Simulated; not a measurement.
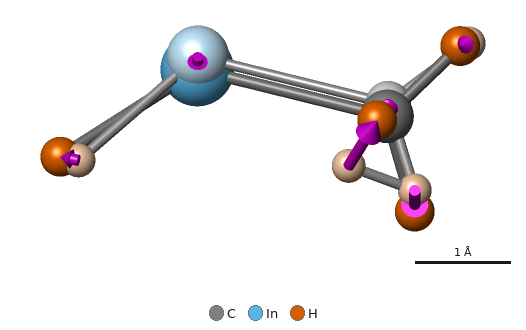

This is a relaxation of CH₄In (multiplicity 2). The starting structure is drawn faded, the final one solid; purple arrows show the displacements, at their true length. The two geometries are superimposed by the best rigid fit.

The picture is a ball-and-stick view, seen at a tilt.

Computed with an electronic-structure code, UKS PBE-D4/def2-SVP.

Input
```yaml
crystal:
  periodic: [false, false, false]
  atoms:
    - {symbol: C, position_ang: [-0.071255, -1.134779, -0.012769]}
    - {symbol: In, position_ang: [0.061539, 0.979678, 0.011016]}
    - {symbol: H, position_ang: [-0.242023, -1.732136, 0.879754]}
    - {symbol: H, position_ang: [0.024643, -1.728681, -0.918680]}
    - {symbol: H, position_ang: [0.148132, -1.085836, 1.023124]}
    - {symbol: H, position_ang: [-0.107772, 1.805051, 1.513806]}
basis:
  gaussian: {orbitals: def2-SVP}
magnetization: {spin_polarized: true, initial_magnetization: 1}
hamiltonian: {xc: pbe, dispersion: d4}
relax: {f_tol: 0.03, max_steps: 250}
```

Run as
```bash
dft run in.yaml --threads 2 --pin off --events-out ev --progress --plain --max-ram 4352MiB
```

**Describe the change and its energy.**

Over 7 geometry steps the energy falls by 101.1 kcal/mol. The largest force component goes from 6.4 to 0.021 eV/Å. The largest move after the best rigid fit is that of H5, 0.81 Å. Largest moves by element: H 0.81 Å, C 0.24 Å, In 0.23 Å. Near-neighbour distances that change, for instance: H3–H5 0.768 → 1.807 Å, C1–In2 2.119 → 2.234 Å, In2–H6 1.723 → 1.805 Å, C1–H5 1.060 → 1.109 Å. Bond angles that change, for instance: H3–C1–H5 41.9° → 109.1°, H4–C1–H5 145.2° → 110.2°, In2–C1–H5 86.0° → 108.1°. The run took 9 s on 2 threads of Arm Neoverse V2 (shared host).
